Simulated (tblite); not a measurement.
**Sn3H6S3: molecular dynamics (part 1 of 4)**

Sn3H6S3 (cyclo-(H2SnS)3), computed with GFN2-xTB, R-SCC (tblite 0.8.0).

The geometry was optimised with GFN2-xTB.

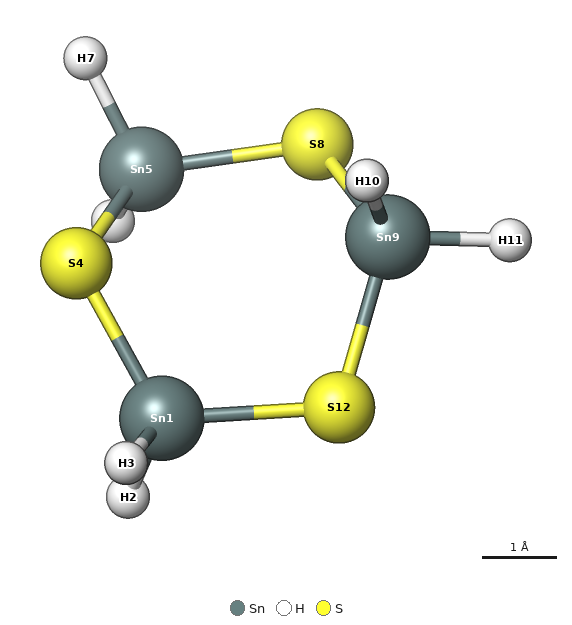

Figure 1. The input geometry (ball-and-stick view, seen at a tilt; atoms are numbered from 1 in the order of the input). Sticks mark near contacts.

**Summary**

```csv
quantity,value
outcome,finished
mean temperature over the second half,388 K
trajectory,"61 frames kept, 600 fs"
potential energy (last step),−19.194538 hartree
largest force (last step),1.051 eV/Å
dipole moment (last step),0.98 D
hardware,"1 thread of Intel Xeon (Granite Rapids), 96 GiB of memory available, shared host"
wall time,13 s
peak memory,0.11 GiB
```

**Input file (job.py)**
```python
import json
import numpy as np
from ase.io import read
from tblite.ase import TBLite
from ase.units import Debye
from ase import units
from ase.md.velocitydistribution import MaxwellBoltzmannDistribution, Stationary, ZeroRotation
from ase.md.andersen import Andersen

mol = read("start.xyz")
start = mol.get_positions()

mol.calc = TBLite(method="GFN2-xTB", multiplicity=1, verbosity=0)
MaxwellBoltzmannDistribution(mol, temperature_K=200, rng=np.random.default_rng(357))
Stationary(mol)
ZeroRotation(mol)
dyn = Andersen(mol, timestep=1.0 * units.fs, temperature_K=400, andersen_prob=0.02, rng=np.random.RandomState(357), trajectory="md.traj", logfile="-", loginterval=10)
dyn.run(600)
print(f"Potential energy: {mol.get_potential_energy():.6f} eV")
print(f"Dipole: {np.linalg.norm(mol.get_dipole_moment()) / Debye:.4f} D")
for a, q in zip(mol, mol.get_charges()):
    print(f"{a.symbol}{a.index + 1} {q:+.4f}")
print("Final positions (angstrom):")
for a in mol:
    print(f"{a.symbol:<2} {a.x:12.6f} {a.y:12.6f} {a.z:12.6f}")
json.dump(dict(energy=mol.get_potential_energy(), forces=mol.get_forces().tolist(), dipole=mol.get_dipole_moment().tolist(), charges=mol.get_charges().tolist(),
               symbols=mol.get_chemical_symbols(), start=start.tolist(), final=mol.positions.tolist()), open("results.json", "w"))
```

**File start.xyz**
```
12

Sn     0.456074    -2.215099    -0.044720
H     -0.715371    -3.205028     0.711676
H      1.794328    -3.139406    -0.538346
S      1.421345    -0.633508     1.495703
Sn    -0.188551     1.092890     1.978348
H     -1.511409     0.497939     2.888876
H      0.701309     2.215352     2.891102
S     -1.083850     2.216000     0.040836
Sn    -0.289148     1.141053    -1.963338
H      1.342313     1.565382    -2.297872
H     -1.314311     1.710298    -3.184745
S     -0.612730    -1.245872    -1.977530
```

Command:
```bash
python job.py
```

**Log**
```
Time[ps]      Etot[eV]     Epot[eV]     Ekin[eV]    T[K]
0.0000        -522.5184    -522.8000       0.2816   181.5
0.0100        -522.4277    -522.7237       0.2959   190.8
0.0200        -522.4045    -522.6420       0.2375   153.1
0.0300        -522.3849    -522.6067       0.2218   143.0
0.0400        -522.3787    -522.6291       0.2504   161.5
0.0500        -522.3179    -522.6515       0.3336   215.1
0.0600        -522.2864    -522.5698       0.2834   182.7
0.0700        -522.3617    -522.6044       0.2427   156.4
0.0800        -522.3042    -522.5854       0.2812   181.3
0.0900        -522.3238    -522.5989       0.2752   177.4
0.1000        -522.3662    -522.6271       0.2608   168.2
0.1100        -522.3666    -522.5851       0.2184   140.8
0.1200        -522.2994    -522.5251       0.2257   145.5
0.1300        -522.1136    -522.5143       0.4007   258.3
0.1400        -522.0796    -522.5257       0.4462   287.7
0.1500        -522.1266    -522.5146       0.3880   250.1
0.1600        -522.1137    -522.5376       0.4238   273.2
0.1700        -522.0986    -522.4497       0.3511   226.4
0.1800        -522.0525    -522.4461       0.3936   253.8
0.1900        -522.0766    -522.3926       0.3160   203.7
0.2000        -521.9688    -522.4542       0.4854   312.9
0.2100        -521.8753    -522.4753       0.6000   386.8
0.2200        -521.9095    -522.2997       0.3902   251.6
0.2300        -521.8595    -522.2684       0.4089   263.6
0.2400        -521.8947    -522.2583       0.3636   234.4
0.2500        -521.9565    -522.3981       0.4417   284.7
0.2600        -521.9711    -522.3965       0.4254   274.2
0.2700        -521.9385    -522.2999       0.3614   233.0
0.2800        -521.8868    -522.3651       0.4783   308.3
0.2900        -521.9217    -522.2902       0.3685   237.6
0.3000        -521.8573    -522.3078       0.4506   290.5
0.3100        -521.8328    -522.2816       0.4488   289.4
0.3200        -521.8370    -522.2216       0.3846   248.0
0.3300        -521.7684    -522.2313       0.4629   298.4
0.3400        -521.6947    -522.1681       0.4733   305.2
0.3500        -521.5968    -522.1164       0.5196   335.0
0.3600        -521.6501    -522.1760       0.5259   339.0
0.3700        -521.6010    -522.1365       0.5355   345.3
0.3800        -521.6197    -522.2483       0.6286   405.2
0.3900        -521.6447    -522.2717       0.6270   404.3
0.4000        -521.4137    -521.8543       0.4406   284.0
0.4100        -521.3486    -521.8735       0.5249   338.4
0.4200        -521.2790    -522.1094       0.8304   535.4
0.4300        -521.3581    -521.7803       0.4222   272.2
0.4400        -521.3172    -521.8406       0.5235   337.5
0.4500        -521.1988    -521.9815       0.7827   504.6
0.4600        -521.1014    -522.1164       1.0150   654.4
0.4700        -521.2400    -522.1048       0.8648   557.5
0.4800        -521.3591    -521.9749       0.6158   397.0
0.4900        -521.3669    -521.9483       0.5814   374.8
0.5000        -521.4204    -522.1026       0.6822   439.8
0.5100        -521.6610    -522.2502       0.5891   379.8
0.5200        -521.6647    -522.3767       0.7120   459.0
0.5300        -521.6814    -522.1999       0.5185   334.3
0.5400        -521.6573    -522.3452       0.6879   443.5
0.5500        -521.7479    -522.3688       0.6209   400.3
0.5600        -521.6297    -522.0782       0.4485   289.1
0.5700        -521.6059    -522.1872       0.5813   374.8
0.5800        -521.6985    -522.2164       0.5179   333.9
0.5900        -521.4983    -522.3925       0.8942   576.5
0.6000        -521.5696    -522.3100       0.7404   477.3
Potential energy: -522.309989 eV
Dipole: 0.9842 D
Sn1 +0.2619
H2 +0.0490
H3 +0.0235
S4 -0.3302
Sn5 +0.2692
H6 -0.0297
H7 +0.0205
S8 -0.2712
Sn9 +0.2395
H10 +0.0433
H11 -0.0038
S12 -0.2722
Final positions (angstrom):
Sn     0.499420    -2.105524     0.077180
H     -0.878975    -2.560618     1.054650
H      1.727254    -3.224313    -0.547658
S      1.641689    -0.351492     1.267732
Sn    -0.083070     1.167839     1.960569
H     -0.939284     0.081133     3.117674
H      0.373712     2.494913     2.994876
S     -1.639476     1.567852     0.094506
Sn    -0.490835     1.055837    -2.009025
H      0.731143     2.033060    -2.679840
H     -1.704018     1.337012    -3.114261
S     -0.050683    -1.263697    -2.030748
```

**Trajectory as extended XYZ (Å, eV, eV/Å), 61 frames, from step=0 to step=600**
```
12
Properties=species:S:1:pos:R:3:forces:R:3 step=0 time_fs=0.0 energy=-522.79999 temperature=181.5
Sn    0.4561   -2.2151   -0.0447   -0.0011   0.0030   0.0010
H    -0.7154   -3.2050    0.7117    0.0005   0.0004  -0.0010
H     1.7943   -3.1394   -0.5383    0.0004  -0.0045   0.0008
S     1.4213   -0.6335    1.4957    0.0004   0.0023   0.0018
Sn   -0.1885    1.0929    1.9784    0.0001   0.0010   0.0013
H    -1.5114    0.4979    2.8889    0.0007  -0.0013  -0.0025
H     0.7013    2.2153    2.8911    0.0004  -0.0020  -0.0003
S    -1.0838    2.2160    0.0408   -0.0008   0.0007   0.0008
Sn   -0.2892    1.1410   -1.9633   -0.0007   0.0018   0.0006
H     1.3423    1.5654   -2.2979    0.0010   0.0005  -0.0015
H    -1.3143    1.7103   -3.1847   -0.0008  -0.0017   0.0004
S    -0.6127   -1.2459   -1.9775    0.0001  -0.0003  -0.0014
12
Properties=species:S:1:pos:R:3:forces:R:3 step=10 time_fs=10.0 energy=-522.72367 temperature=190.8
Sn    0.4431   -2.2183   -0.0395   -0.2684   0.3167   0.1382
H    -0.8336   -3.1276    0.7041    0.2246  -0.0020  -0.0678
H     1.7984   -3.0569   -0.5695    0.1195  -0.2298  -0.0125
S     1.4434   -0.6157    1.4830   -0.1576  -0.0735  -0.0553
Sn   -0.1954    1.0940    1.9768    0.1568   0.0036   0.4187
H    -1.4507    0.5802    3.0559    0.0597  -0.0359  -0.1817
H     0.6834    2.3060    2.7916    0.0495  -0.0727  -0.0053
S    -1.0791    2.1697    0.0495   -0.1631   0.1439  -0.0612
Sn   -0.2779    1.1461   -1.9607    0.1318  -0.0163  -0.1301
H     1.2722    1.7250   -2.4783   -0.0197  -0.1352   0.1463
H    -1.3853    1.7756   -3.0398   -0.2105   0.0039  -0.2164
S    -0.6014   -1.2457   -1.9970    0.0773   0.0973   0.0272
12
Properties=species:S:1:pos:R:3:forces:R:3 step=20 time_fs=20.0 energy=-522.64198 temperature=153.1
Sn    0.4294   -2.2166   -0.0335   -0.0374  -0.1951  -0.1194
H    -0.9296   -3.1817    0.6109    0.4096   0.1532  -0.0398
H     1.8315   -3.1185   -0.5792   -0.2818   0.0638   0.1629
S     1.4599   -0.5980    1.4549   -0.2447  -0.0629   0.0209
Sn   -0.2016    1.0972    1.9804    0.4460   0.0095   0.2802
H    -1.3990    0.6203    3.0939   -0.0933  -0.1119  -0.0415
H     0.7096    2.3363    2.6946    0.0719  -0.0543   0.0752
S    -1.1040    2.1296    0.0573   -0.2616   0.2276  -0.1348
Sn   -0.2575    1.1452   -1.9582   -0.6080   0.0714  -0.6328
H     1.2089    1.8587   -2.5399    0.0782  -0.1047   0.1103
H    -1.5421    1.5764   -3.0493    0.3068   0.0008   0.1784
S    -0.5883   -1.2346   -2.0141    0.2142   0.0027   0.1404
12
Properties=species:S:1:pos:R:3:forces:R:3 step=30 time_fs=30.0 energy=-522.60673 temperature=143.0
Sn    0.4181   -2.2104   -0.0281    0.2532   0.5736  -0.4276
H    -0.8050   -3.2015    0.4823   -0.3772  -0.2619   0.3815
H     1.6780   -3.1521   -0.5848    0.2660  -0.1310  -0.0049
S     1.4709   -0.5782    1.4296   -0.3224  -0.2300  -0.0344
Sn   -0.2026    1.1049    1.9871    0.3389  -0.0346   0.1793
H    -1.4342    0.5748    3.0741    0.0840  -0.0011  -0.0839
H     0.7927    2.3123    2.6641   -0.0460  -0.0690   0.1090
S    -1.1420    2.1004    0.0552   -0.1784   0.1573  -0.1309
Sn   -0.2441    1.1313   -1.9591   -0.1709   0.0639  -0.0850
H     1.2065    1.8915   -2.4922    0.0451  -0.1064   0.0822
H    -1.5142    1.4211   -2.9827   -0.1908   0.3228  -0.3100
S    -0.5669   -1.2176   -2.0258    0.2985  -0.2836   0.3247
12
Properties=species:S:1:pos:R:3:forces:R:3 step=40 time_fs=40.0 energy=-522.62914 temperature=161.5
Sn    0.4198   -2.2035   -0.0243   -0.0523  -0.6272   0.0273
H    -0.8572   -3.3338    0.6242    0.3430   0.4674  -0.0882
H     1.6936   -3.2639   -0.5870   -0.1020   0.2216   0.1226
S     1.4843   -0.5662    1.4109   -0.2937  -0.0931   0.0294
Sn   -0.1949    1.1170    1.9948    0.4544  -0.2577  -0.1648
H    -1.4154    0.5097    3.0000   -0.0824  -0.0267   0.0916
H     0.8271    2.2356    2.7350   -0.0199   0.1093   0.1337
S    -1.1520    2.0745    0.0417   -0.2667   0.2840   0.1482
Sn   -0.2658    1.1163   -1.9621   -0.3891   0.5533  -0.5595
H     1.2529    1.8220   -2.3703    0.0206  -0.0618   0.0064
H    -1.5207    1.5117   -3.0921    0.3494   0.0761   0.1948
S    -0.5260   -1.2070   -2.0294    0.0386  -0.6451   0.0585
12
Properties=species:S:1:pos:R:3:forces:R:3 step=50 time_fs=50.0 energy=-522.65147 temperature=215.1
Sn    0.4188   -2.2079   -0.0223    0.4143   0.3502   0.3392
H    -0.8123   -3.1060    0.7174   -0.2058  -0.0269   0.0449
H     1.7156   -3.2677   -0.2989    0.0087  -0.0032  -0.1833
S     1.4864   -0.5637    1.4114   -0.4190  -0.0587  -0.0727
Sn   -0.1998    1.1275    1.9984    0.4288  -0.5548   0.1659
H    -1.4399    0.4306    2.9720    0.0452   0.0756  -0.0634
H     0.7638    2.1930    2.9101   -0.0645   0.0938  -0.0192
S    -1.1495    2.0508    0.0389   -0.3658   0.3924   0.1001
Sn   -0.2718    1.1072   -1.9717    0.7004   1.0343   0.1677
H     1.3004    1.8055   -2.2365   -0.1731  -0.1979  -0.0003
H    -1.3441    1.7006   -3.0709   -0.2879   0.1074  -0.3440
S    -0.4930   -1.1835   -2.0341   -0.0813  -1.2124  -0.1349
12
Properties=species:S:1:pos:R:3:forces:R:3 step=60 time_fs=60.0 energy=-522.56981 temperature=182.7
Sn    0.4192   -2.1998   -0.0240    0.1216   0.2116   0.6208
H    -0.9423   -2.8787    0.7797    0.0471  -0.0900  -0.0904
H     1.7398   -3.2877   -0.0887   -0.1298  -0.0413  -0.2467
S     1.4760   -0.5777    1.4134   -0.1794   0.2169   0.0946
Sn   -0.2019    1.1197    2.0040    0.7262   0.0874   0.3126
H    -1.4648    0.3811    2.8612   -0.1650  -0.0645   0.1651
H     0.5732    2.4062    2.9994   -0.2303  -0.5009  -0.3683
S    -1.1597    2.0232    0.0390   -0.4157   0.3990  -0.0043
Sn   -0.2621    1.1201   -1.9791   -0.2004   1.0026  -0.2468
H     1.2752    1.8192   -2.1212    0.2890  -0.0936  -0.0983
H    -1.2667    1.9003   -3.1710    0.1890  -0.3664   0.2506
S    -0.4938   -1.2091   -2.0314   -0.0524  -0.7607  -0.3889
12
Properties=species:S:1:pos:R:3:forces:R:3 step=70 time_fs=70.0 energy=-522.60436 temperature=156.4
Sn    0.4194   -2.1811   -0.0216   -0.3725  -0.3282   0.4348
H    -1.0499   -2.8220    0.7437    0.3869   0.0117  -0.1386
H     1.6876   -3.3643   -0.1107   -0.2115   0.1288  -0.1464
S     1.4595   -0.5886    1.4185    0.1037   0.4341   0.3001
Sn   -0.1998    1.1080    2.0118    0.5000  -0.1787  -0.4985
H    -1.4602    0.3021    2.7148   -0.3963  -0.1626   0.4283
H     0.4442    2.4110    2.8952    0.0531  -0.1466   0.0487
S    -1.1825    2.0042    0.0386   -0.2764   0.3380  -0.0826
Sn   -0.2527    1.1371   -1.9851    0.6563  -0.0286   0.4094
H     1.4000    1.7017   -2.0822   -0.2047  -0.1614  -0.0622
H    -1.1405    1.8556   -3.1830   -0.2812   0.0654  -0.3172
S    -0.4968   -1.2600   -2.0430    0.0426   0.0281  -0.3758
12
Properties=species:S:1:pos:R:3:forces:R:3 step=80 time_fs=80.0 energy=-522.58535 temperature=181.3
Sn    0.4145   -2.1641   -0.0135   -0.2441   0.0737  -0.4409
H    -0.9291   -2.8484    0.6472   -0.4673  -0.2285   0.4005
H     1.5168   -3.3915   -0.1861    0.3245  -0.1413  -0.1340
S     1.4648   -0.5871    1.3950    0.2629   0.4990   0.4071
Sn   -0.1978    1.0936    2.0194   -0.2689  -0.7548  -0.2280
H    -1.4636    0.1823    2.8583    0.2516   0.3573  -0.0529
H     0.4747    2.4114    2.8455    0.1075   0.0000   0.1527
S    -1.2161    1.9957    0.0354   -0.2415   0.3445  -0.0249
Sn   -0.2420    1.1540   -1.9858   -0.1243  -0.6696  -0.3407
H     1.4312    1.4736   -2.0970    0.1653   0.1245  -0.0113
H    -1.0345    1.8126   -3.3941    0.0799  -0.1253   0.3784
S    -0.5009   -1.3111   -2.0624    0.1544   0.5204  -0.1060
12
Properties=species:S:1:pos:R:3:forces:R:3 step=90 time_fs=90.0 energy=-522.59894 temperature=177.4
Sn    0.4073   -2.1493   -0.0070   -0.6973  -1.1746  -0.3360
H    -0.9867   -2.9729    0.7843    0.3985   0.2891  -0.1091
H     1.5366   -3.4494   -0.3482   -0.1064   0.3575   0.0889
S     1.4878   -0.5703    1.3673    0.2757   0.5440   0.4713
Sn   -0.1960    1.0736    2.0257    0.0446  -0.0923  -0.1122
H    -1.4037    0.3102    3.0156    0.0637   0.1056  -0.0853
H     0.5797    2.3587    2.8988   -0.0356  -0.1941  -0.1069
S    -1.2558    1.9962    0.0390   -0.0885   0.1558   0.0491
Sn   -0.2297    1.1648   -1.9872    0.2567  -0.8565  -0.1587
H     1.4902    1.5880   -2.1181   -0.2643  -0.0324   0.0485
H    -1.0132    1.7318   -3.4141   -0.0598   0.0439   0.1770
S    -0.5160   -1.3474   -2.0847    0.2125   0.8541   0.0734
12
Properties=species:S:1:pos:R:3:forces:R:3 step=100 time_fs=100.0 energy=-522.62705 temperature=168.2
Sn    0.3914   -2.1428   -0.0049   -0.1761   0.0843  -0.5696
H    -0.7989   -2.9017    0.8828   -0.2920  -0.1597   0.2011
H     1.5297   -3.2637   -0.4561    0.2936  -0.2029   0.0119
S     1.5144   -0.5377    1.3514   -0.0755   0.2194   0.2166
Sn   -0.1976    1.0540    2.0291    0.1665  -0.0930  -0.3622
H    -1.4019    0.5296    3.1074   -0.1422  -0.1755  -0.0350
H     0.6878    2.1881    2.8912    0.1696   0.2334   0.0329
S    -1.2430    2.0008    0.0492   -0.0278   0.0586   0.0305
Sn   -0.2194    1.1677   -1.9869   -0.3560  -0.9695   0.0716
H     1.3884    1.7198   -2.1063    0.2063   0.0041  -0.0277
H    -1.1029    1.7107   -3.3389   -0.0538   0.0728   0.0802
S    -0.5322   -1.3593   -2.1060    0.2875   0.9279   0.3498
12
Properties=species:S:1:pos:R:3:forces:R:3 step=110 time_fs=110.0 energy=-522.58507 temperature=140.8
Sn    0.3790   -2.1396   -0.0063    0.0553  -0.1259  -0.0180
H    -0.7552   -2.9116    1.0903    0.0991   0.0432  -0.2915
H     1.6285   -3.1819   -0.5228   -0.0477  -0.0801   0.1128
S     1.5444   -0.5006    1.3426   -0.3020  -0.1234  -0.0645
Sn   -0.1925    1.0413    2.0309    0.3719   0.1535   0.1382
H    -1.4760    0.6153    3.1375    0.1165  -0.0947  -0.1896
H     0.8901    2.0871    2.8751   -0.2117   0.0942  -0.0805
S    -1.2116    2.0052    0.0607   -0.1148   0.0799  -0.0071
Sn   -0.2294    1.1605   -1.9863    0.0585  -0.5115   0.1114
H     1.3985    1.8299   -2.1148   -0.1752  -0.2070  -0.0463
H    -1.1959    1.7723   -3.2530   -0.0412   0.0172   0.0044
S    -0.5352   -1.3463   -2.1195    0.1914   0.7546   0.3308
12
Properties=species:S:1:pos:R:3:forces:R:3 step=120 time_fs=120.0 energy=-522.52514 temperature=145.5
Sn    0.3705   -2.1424   -0.0083    0.2881  -0.1955   0.2286
H    -0.7271   -2.9216    1.1160   -0.0686   0.1545  -0.2464
H     1.5193   -3.3878   -0.3581   -0.0545   0.1776  -0.0496
S     1.5688   -0.4704    1.3321   -0.3894  -0.4251  -0.2376
Sn   -0.1890    1.0265    2.0332    0.5788   0.2046  -0.2595
H    -1.4869    0.5903    3.0338   -0.0785  -0.1583   0.1001
H     0.9238    2.0591    2.8055   -0.2285   0.1808   0.0844
S    -1.1812    2.0090    0.0724   -0.2992   0.1235  -0.0062
Sn   -0.2401    1.1625   -1.9883   -0.1812  -0.3187   0.2281
H     1.3682    1.7898   -1.8413    0.0493  -0.1163  -0.3182
H    -1.1986    1.8200   -3.2801    0.1951  -0.0839   0.1966
S    -0.5289   -1.3144   -2.1228    0.1886   0.4567   0.2798
12
Properties=species:S:1:pos:R:3:forces:R:3 step=130 time_fs=130.0 energy=-522.51433 temperature=258.3
Sn    0.3660   -2.1652   -0.0079    0.1825   0.4931  -0.1822
H    -0.8165   -2.8570    0.9829   -0.2746  -0.0275   0.1110
H     1.3281   -3.4564   -0.5050    0.2503  -0.0399   0.0223
S     1.5828   -0.4629    1.3113   -0.4122  -0.5103  -0.1935
Sn   -0.1822    1.0419    2.0351    0.2870  -0.2449  -0.4387
H    -1.4997    0.4377    2.9752    0.1848   0.0501   0.0643
H     0.8674    2.2262    2.5918   -0.0530   0.1916   0.3649
S    -1.1710    1.9894    0.0848   -0.4609   0.2289  -0.2047
Sn   -0.2500    1.1670   -1.9864    0.1274  -0.7512   0.7662
H     1.3659    1.6733   -1.7976    0.1374  -0.0005  -0.3420
H    -1.1491    1.8266   -3.2149   -0.1381   0.1801  -0.2748
S    -0.5157   -1.2885   -2.1160    0.1695   0.4305   0.3074
12
Properties=species:S:1:pos:R:3:forces:R:3 step=140 time_fs=140.0 energy=-522.52575 temperature=287.7
Sn    0.3629   -2.1732   -0.0073   -0.0745  -0.0808  -0.1147
H    -1.0822   -2.8025    0.9040    0.4282   0.0841  -0.1837
H     1.4565   -3.4639   -0.5964   -0.2473   0.3226   0.3279
S     1.5867   -0.4580    1.2858   -0.2220  -0.3173  -0.0079
Sn   -0.1721    1.0580    2.0360    0.8699   0.1856   0.3029
H    -1.4009    0.3057    2.9894    0.0341   0.0559   0.0622
H     0.7231    2.4462    2.7778   -0.3704  -0.5808  -0.1261
S    -1.1779    1.9232    0.0931   -0.6887   0.5825  -0.3523
Sn   -0.2605    1.1660   -1.9852    0.5675  -0.5128   0.0275
H     1.4556    1.5397   -2.0506   -0.2748   0.0398  -0.0751
H    -1.1104    1.8460   -3.2881   -0.0648   0.0413   0.0507
S    -0.4980   -1.2537   -2.0994    0.0427   0.1800   0.0885
12
Properties=species:S:1:pos:R:3:forces:R:3 step=150 time_fs=150.0 energy=-522.51458 temperature=250.1
Sn    0.3627   -2.1656    0.0037    0.0785   1.1760  -0.5733
H    -1.0325   -2.7382    0.7170   -0.2279  -0.2749   0.3327
H     1.5242   -3.2599   -0.4261    0.2557  -0.3836   0.0079
S     1.6000   -0.4486    1.2712   -0.3866  -0.2892   0.0447
Sn   -0.1526    1.0417    2.0493    0.1369  -0.9949  -0.6593
H    -1.2534    0.2490    3.0705   -0.0699   0.0544   0.0443
H     0.5600    2.3577    2.6563    0.4343   0.6826   0.5355
S    -1.2024    1.8880    0.0925   -0.5231   0.5066  -0.1268
Sn   -0.2827    1.1741   -1.9991    0.1995  -0.5221  -0.3032
H     1.3614    1.4679   -2.3700    0.1074   0.1883   0.1512
H    -1.1555    1.7811   -3.3342   -0.1256   0.0238   0.2103
S    -0.4749   -1.2257   -2.1092    0.1208  -0.1668   0.3359
```
